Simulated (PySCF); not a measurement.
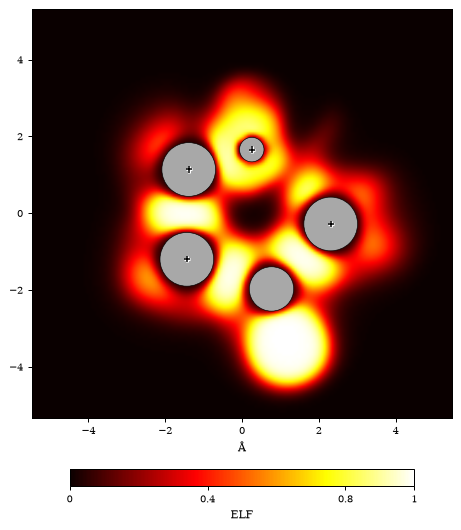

The electron localisation function on a plane through atoms (crosses mark nuclei in the plane; grey discs cover the cores).

Level of theory: PBE0/pcSseg-1, SCF density, gas phase, non-relativistic in PySCF.

Candidates:
A. C5H10B2F2Si (SMILES FB(F)BC[SiH]1CC=CC1)
B. CH12OSi4
C. C2H14NPSi4

Which system is this?

Answer. Candidate C: C2H14NPSi4 on the plane of atoms Si2, Si3 and N4, which holds Si and N. Si–N (1.72 Å): the ELF peaks at about 0.90 between the atoms: a shared but strongly polarised pair.

Cost: 3 timed runs behind this (PBE0/pcSseg-1 NMR shielding; inputs of 18 to 22 atoms) took 43 to 84 s of wall time each, on one thread of Arm Neoverse V1. The hosts were shared with other jobs, which can slow a run.
